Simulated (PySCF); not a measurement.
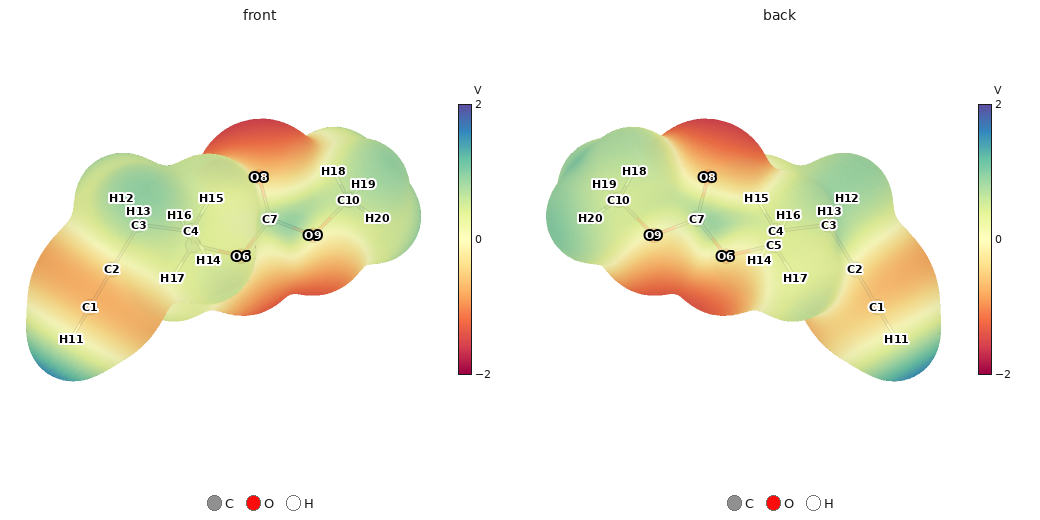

Figure. C7H10O3. The electrostatic potential painted on the density surface at 0.002 e/bohr³, seen from the front and from behind; the colour scale runs from red (negative) to blue (positive).

Geometry: GFN2-xTB.

The calculation used PBE0/pcSseg-1, SCF density, gas phase, non-relativistic in PySCF.

```
atom    x (Å)    y (Å)    z (Å)
   C   4.1737   0.5108  -1.1553
   C   3.4055  -0.1006  -0.4715
   C   2.4737  -0.8207   0.3735
   C   1.1265  -0.1000   0.4794
   C   0.4147  -0.0693  -0.8704
   O  -0.7782   0.7155  -0.8257
   C  -1.8443   0.1339  -0.2826
   O  -1.8934  -0.9801   0.1581
   O  -2.8631   0.9944  -0.3231
   C  -4.0902   0.5298   0.2246
   H   4.8542   1.0366  -1.7557
   H   2.3258  -1.8254  -0.0322
   H   2.9118  -0.9169   1.3705
   H   1.2813   0.9253   0.8217
   H   0.4933  -0.6179   1.2019
   H   0.1619  -1.0873  -1.1864
   H   1.0410   0.4112  -1.6246
   H  -4.2987  -0.4884  -0.1092
   H  -4.0458   0.5440   1.3157
   H  -4.8548   1.2157  -0.1313
```

> Describe the electrostatic potential map.

The most negative region (about −1.5 V) lies over O8, the most positive (about +1.5 V) over H11. O8 is a likely acceptor of a hydrogen bond.

Cost: the PBE0/pcSseg-1 NMR shielding run behind this (20 atoms in its input) took 79 s on one thread of Arm Neoverse V1, with a peak memory of 1 GiB. The host was shared with other jobs, which can slow a run.
